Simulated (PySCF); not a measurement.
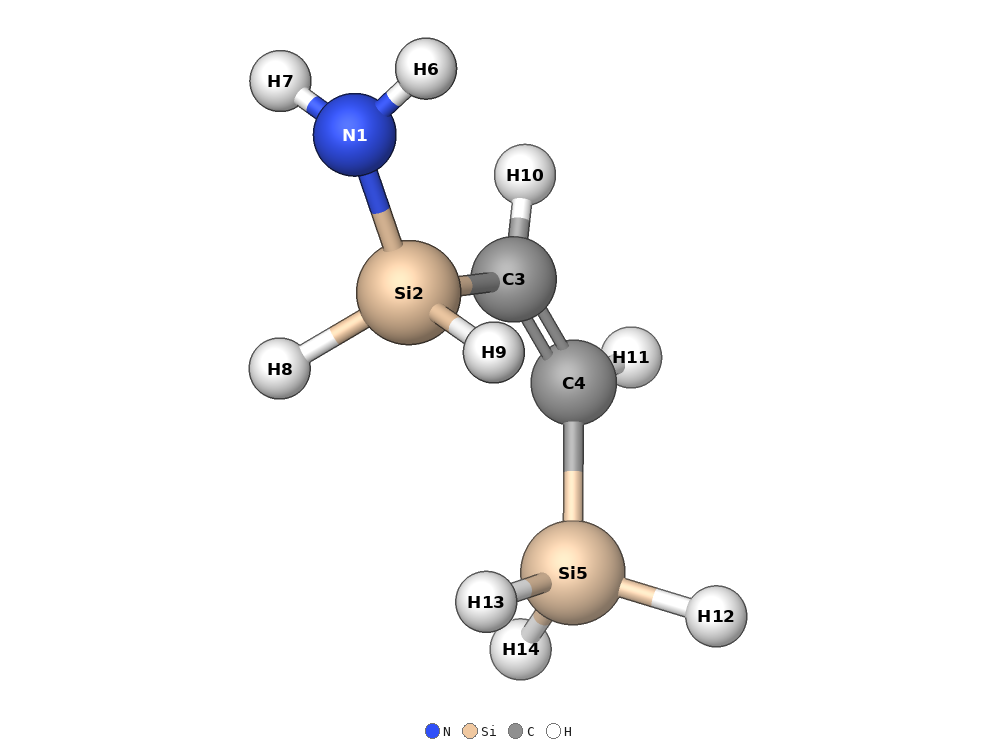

The geometry was computed by an optimisation with GFN2-xTB. No frequency run is at hand to confirm it as a minimum. Method: B3LYP/pcJ-1 indirect spin-spin coupling, non-relativistic, gas phase (PySCF 2.14.0). Isotopes: 13C, 1H, 15N, 29Si.

Give the spin–spin coupling constants of these pairs, with the number of bonds between them: N1/H6, N1/H7, N1/Si2, Si2/H9, Si2/H8, Si5/H12, N1/H9, N1/H8, Si2/H10, Si2/H6, Si2/H7, C3/Si5, Si5/H10.

```
    pair  bonds apart  J (Hz)
  N1, H6            1   −76.4
  N1, H7            1   −76.7
 N1, Si2            1    11.4
 Si2, H9            1  −229.3
 Si2, H8            1  −227.8
Si5, H12            1  −209.6
  N1, H9            2    −7.7
  N1, H8            2    −7.4
Si2, H10            2    −8.9
 Si2, H6            2    −0.5
 Si2, H7            2    −0.7
 C3, Si5            2    −4.1
Si5, H10            3   −23.3
```

The geometry is semi-empirical. Around Si such bond lengths and angles can be off by a tenth of an ångström or more and by several degrees, and values that hang on the shape move with them.

The B3LYP/pcJ-1 indirect spin-spin coupling run behind this (14 atoms in its input) took 69 s of wall time on one thread of Intel Xeon at 2.7 GHz, with a peak memory of 0.98 GiB. The host was shared with other jobs, which can slow a run.
